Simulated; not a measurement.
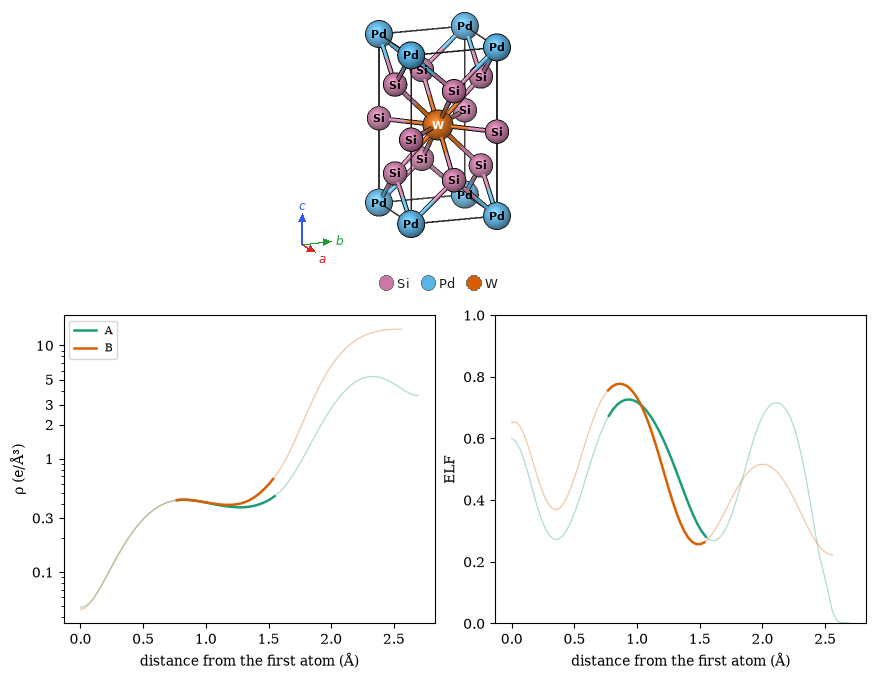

Figure. Si5PdW. Valence electron density and ELF along straight lines between neighbouring atoms. Thin, pale parts lie inside the atomic spheres. The structure is drawn too.

Space group P4/mmm; a cell that goes back to a database of computed crystals (as listed there, or changed since), not necessarily the ambient phase; a generated structure, not necessarily the stable one.

Level of theory: DFT PBE, scalar-relativistic, plane waves, PAW.

In a PAW calculation such maps are meaningful between the atoms, not at the nuclei.

Question: Which curve belongs to which contact (Si–Pd and Si–W)? The first atom named is at distance zero.

Answer: Curve A: Si–W (2.69 Å): ρ at the midpoint is about 0.38 e/Å³; the ELF peaks at about 0.75 in the valence shell of Si, 0.9 Å from its nucleus, and is about 0.45 at the midpoint. Curve B: Si–Pd (2.56 Å): ρ is about 0.4 e/Å³ halfway; the ELF peaks at about 0.80 in the valence shell of Si, 0.9 Å from its nucleus, and is about 0.40 at the midpoint.

Run time: the PBE cell relaxation behind this (7 atoms in its input) took 43 s of wall time on one thread of Intel Xeon at 2.7 GHz, with a peak memory of 0.48 GiB. The host was shared, so the time is rough. The program was a development build.
